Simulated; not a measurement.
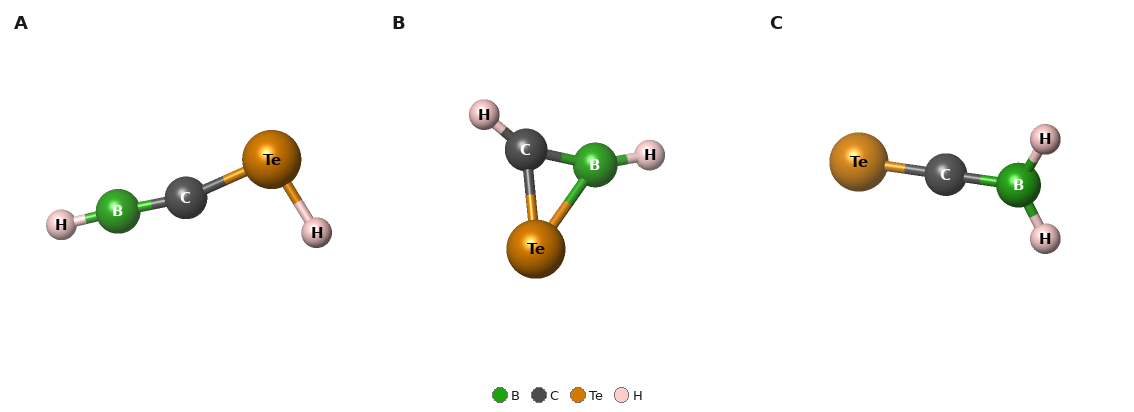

3 stationary structures of one formula. The species has charge +1 and is a spin singlet. Geometries: PBE0-D4/def2-TZVP. Electronic energies: PBE0-D4/def2-TZVPP, without zero-point energy. No frequency run is at hand to confirm each as a minimum.

Which is lowest in energy, and by how much?

Answer. B is lowest (Cs); C lies 1.117 eV above it, A lies 2.086 eV above it.

Timing: 3 timed runs behind this (PBE0-D4/def2-TZVPP; inputs of 5 atoms) needed 2.1 to 2.2 s of wall time each, on 2 threads of Intel Xeon Platinum 8259CL. The hosts were shared, so the times are rough. The program was a development build.
